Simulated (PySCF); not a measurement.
# C₄H₇FO₂Si: vibronic structure

Wanted: vibronic structure for C₄H₇FO₂Si (`C[Si@@H](/C=C\F)C(=O)O`).

Programs: PySCF 2.14.0, with routines of our own; each step states its level. All values are computed. Atoms count from 0.

## 1. The system as given

15 atoms, charge 0, multiplicity 1; geometry from: GFN2-xTB.

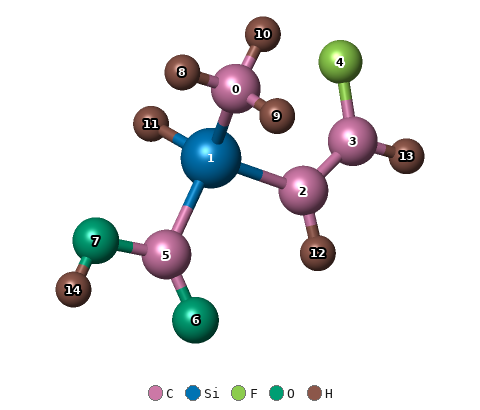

The starting geometry (carbon pink, silicon blue, fluorine green, oxygen teal, hydrogen brown).

## 2. Vibronic structure: TDDFT HF/6-31G*

What the job is given:

```
{"job": {"kind": "vib", "xc": "HF", "basis": "6-31G*", "tda": false}, "charge": 0, "multiplicity": 1}
C      0.316512     1.757092     0.391725
Si     0.244530    -0.130340     0.592170
C     -1.372524    -0.842864    -0.069581
C     -2.565778    -0.519056     0.391489
F     -2.723841     0.361745     1.396938
C      1.621617    -0.906911    -0.503194
O      1.470145    -1.599468    -1.478688
O      2.840372    -0.578236    -0.054291
H      1.268429     2.150841     0.736251
H      0.187674     2.055703    -0.646246
H     -0.470571     2.228144     0.972526
H      0.504190    -0.550051     1.974996
H     -1.337897    -1.557057    -0.877512
H     -3.523185    -0.891699     0.051225
H      3.535912    -0.969855    -0.611963
```

Level: TDDFT HF/6-31G* vertical-gradient vibronic structure (displaced harmonic oscillators, Condon), gas phase.

Launch:

```sh
> OMP_NUM_THREADS=1 python excited_run.py task.json out
```

One launch serves the whole session: the jobs run in the order shown.

Standard output:

```text
final grid: 60096 points
cycle   1  E = -693.4172079200  dE =  1.415e+00  |g| = 9.183e-01  |ddm| = 3.498e+00
cycle   2  E = -693.5515733948  dE = -1.344e-01  |g| = 6.104e-01  |ddm| = 1.015e+00
cycle   3  E = -693.6191444356  dE = -6.757e-02  |g| = 9.171e-02  |ddm| = 4.253e-01
cycle   4  E = -693.6219871668  dE = -2.843e-03  |g| = 4.285e-02  |ddm| = 1.235e-01
cycle   5  E = -693.6224834852  dE = -4.963e-04  |g| = 9.944e-03  |ddm| = 4.458e-02
cycle   6  E = -693.6225518009  dE = -6.832e-05  |g| = 4.649e-03  |ddm| = 1.956e-02
cycle   7  E = -693.6225685817  dE = -1.678e-05  |g| = 1.588e-03  |ddm| = 1.163e-02
cycle   8  E = -693.6225702950  dE = -1.713e-06  |g| = 5.758e-04  |ddm| = 3.517e-03
cycle   9  E = -693.6225704891  dE = -1.941e-07  |g| = 1.653e-04  |ddm| = 1.377e-03
cycle  10  E = -693.6225705015  dE = -1.238e-08  |g| = 4.739e-05  |ddm| = 2.630e-04
cycle  11  E = -693.6225705030  dE = -1.519e-09  |g| = 1.461e-05  |ddm| = 1.036e-04
cycle  12  E = -693.6225705031  dE = -1.287e-10  |g| = 4.331e-06  |ddm| = 3.023e-05
converged SCF energy = -693.6225705031

Singlet excitations (eV, f): 5.725 (0.0067)  7.541 (0.4309)  8.595 (0.0067)  9.070 (0.1308)  9.109 (0.0181)  9.312 (0.0184)

State S1  5.7245 eV  f = 0.00665  H-1->L 0.43, H-1->L+1 0.34
  relaxed dipole 1.328 D, largest gradient of the excitation energy 0.1001 Eh/bohr
  mode    cm-1        S   lambda/meV  Raman
   32   1754.8    1.0131     220.4   1.000
   24   1111.6    0.7472     103.0   0.296
   26   1208.4    0.1226      18.4   0.057
    8    262.6    0.1994       6.5   0.004
    4    115.9    0.4400       6.3   0.002
   15    683.6    0.0639       5.4   0.010
   14    639.6    0.0636       5.0   0.008
    5    127.4    0.2851       4.5   0.001
   11    453.1    0.0660       3.7   0.004
   10    426.2    0.0389       2.1   0.002
   23   1005.0    0.0095       1.2   0.003
  reorganisation energy 0.3835 eV, total S 3.184, 0-0 5.3410 eV
  absorption maximum 5.573 eV, width 0.616 eV

State S2  7.5409 eV  f = 0.43087  H->L 0.72, H->L+1 0.22
  relaxed dipole 1.234 D, largest gradient of the excitation energy 0.1797 Eh/bohr
  mode    cm-1        S   lambda/meV  Raman
   31   1674.2    3.4763     721.6   1.000
   12    572.9    0.3696      26.3   0.012
   13    610.5    0.3322      25.1   0.013
   23   1005.0    0.1665      20.8   0.017
   14    639.6    0.1245       9.9   0.005
   19    786.5    0.0732       7.1   0.005
   27   1287.2    0.0421       6.7   0.007
   10    426.2    0.1034       5.5   0.002
   21    838.8    0.0467       4.9   0.003
    3     74.0    0.4633       4.2   0.000
   15    683.6    0.0453       3.8   0.002
   36   3049.2    0.0099       3.8   0.009
  reorganisation energy 0.8665 eV, total S 5.755, 0-0 6.6744 eV
  absorption maximum 7.512 eV, width 0.880 eV

State S4  9.0697 eV  f = 0.13076  H-3->L 0.28, H-3->L+1 0.17
  relaxed dipole 1.785 D, largest gradient of the excitation energy 0.1964 Eh/bohr
  mode    cm-1        S   lambda/meV  Raman
   32   1754.8    4.1079     893.8   1.000
   24   1111.6    0.5220      71.9   0.051
   10    426.2    0.7171      37.9   0.010
   15    683.6    0.3771      32.0   0.014
   26   1208.4    0.1163      17.4   0.013
    4    115.9    1.1977      17.2   0.001
    7    163.3    0.6348      12.8   0.001
   17    717.5    0.1072       9.5   0.004
   21    838.8    0.0786       8.2   0.004
    8    262.6    0.2298       7.5   0.001
   13    610.5    0.0904       6.8   0.003
   12    572.9    0.0936       6.7   0.002
  reorganisation energy 1.1352 eV, total S 8.569, 0-0 7.9344 eV
  absorption maximum 9.063 eV, width 1.110 eV

State T1  3.7095 eV  f = 0.00000  H->L 0.48, H->L+1 0.38
  relaxed dipole 0.523 D, largest gradient of the excitation energy 0.2210 Eh/bohr
  mode    cm-1        S   lambda/meV  Raman
   31   1674.2    4.9067    1018.5   1.000
   23   1005.0    0.6489      80.9   0.048
   12    572.9    0.4096      29.1   0.010
   36   3049.2    0.0223       8.4   0.015
   27   1287.2    0.0525       8.4   0.006
   38   3091.5    0.0150       5.8   0.010
   14    639.6    0.0346       2.7   0.001
   15    683.6    0.0313       2.7   0.001
   10    426.2    0.0227       1.2   0.000
   21    838.8    0.0078       0.8   0.000
  reorganisation energy 1.1633 eV, total S 6.226, 0-0 2.5462 eV
  absorption maximum 3.582 eV, width 1.052 eV
```

It took 38 s on 1 thread of Arm Neoverse N1, shared host; peak memory 0.69 GiB.

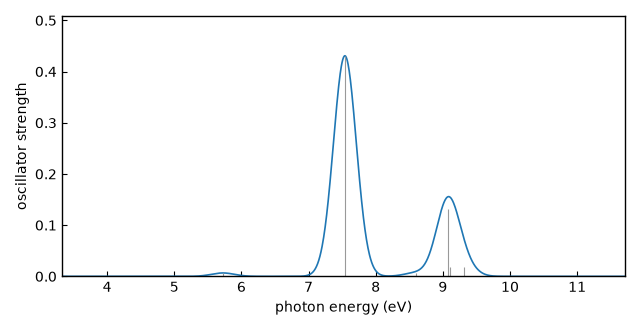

Absorption lines of the singlets. Lines are broadened to a width of 0.40 eV (Gaussian).

The fields below are evaluated on a grid from the run's orbitals.

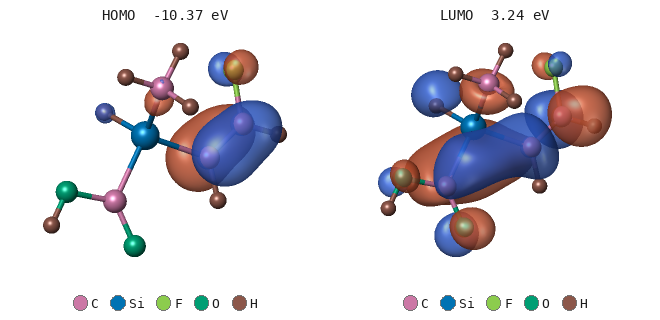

HF/6-31G* orbitals near the gap, drawn at the value that encloses 70 % of each; the two colours are the two signs.

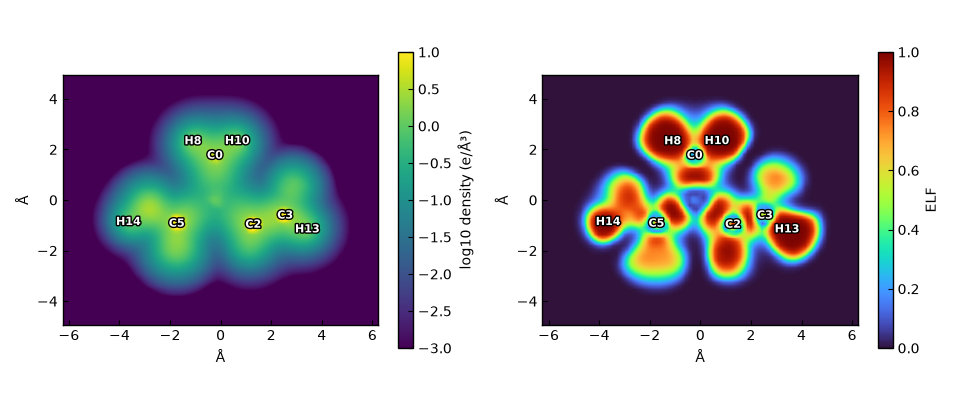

Density (left) and ELF (right) in a plane through or near 8 of the atoms.

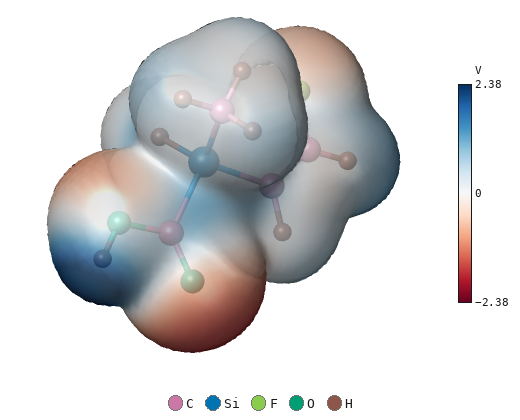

Electrostatic potential on the surface of density 0.002 e/bohr³; red is low, blue high. It runs from -1.69 V near O6 to 2.38 V near H14.

## 3. Vibronic structure: TDA B97-D/3-21G

Settings changed since step 2:

```diff
@@ -1,2 +1,2 @@
-{"job": {"kind": "vib", "xc": "HF", "basis": "6-31G*", "tda": false}, "charge": 0, "multiplicity": 1}
+{"job": {"kind": "vib", "xc": "B97-D", "basis": "3-21G", "tda": true, "temperature": 200, "scf": {"max_cycle": 1}, "maxiter": 30}, "charge": 0, "multiplicity": 1}
 C      0.316512     1.757092     0.391725
```

Method: TDA B97-D/3-21G vertical-gradient vibronic structure (displaced harmonic oscillators, Condon), gas phase.

Standard output:

```text
final grid: 60096 points
cycle   1  E = -692.1326635732  dE =  7.052e-01  |g| = 1.128e+00  |ddm| = 3.878e+00
SCF not converged, last energy = -692.1326635732
```

It took 2.2 s on 1 thread of Arm Neoverse N1, shared host; peak memory 0.59 GiB.

Why it failed: The cap of 1 cycle ended the SCF at a gradient of 1.1e+00. Cure: raise the cap. Numbers printed on the way are no properties of the molecule.

## 4. Results

| quantity | value |
| --- | --- |
| S1: vertical, reorganisation, 0-0, total S (step 2, TDDFT HF/6-31G*, modes from GFN2-xTB) | 5.72, 0.38, 5.34 eV; 3.2 |
| S2: vertical, reorganisation, 0-0, total S (step 2, TDDFT HF/6-31G*, modes from GFN2-xTB) | 7.54, 0.87, 6.67 eV; 5.8 |
| S4: vertical, reorganisation, 0-0, total S (step 2, TDDFT HF/6-31G*, modes from GFN2-xTB) | 9.07, 1.14, 7.93 eV; 8.6 |
| surface potential, least and greatest | -1.69 V and 2.38 V |
| runs | 1 failed, 0 ended on unsound input |

What this shows: Some states lie very close; unless symmetry makes them partners, their order is unsure. The vibronic model keeps the ground-state modes (from xTB) and shifts them along the gradient alone, so it can miss much of the relaxation that a full optimisation finds.
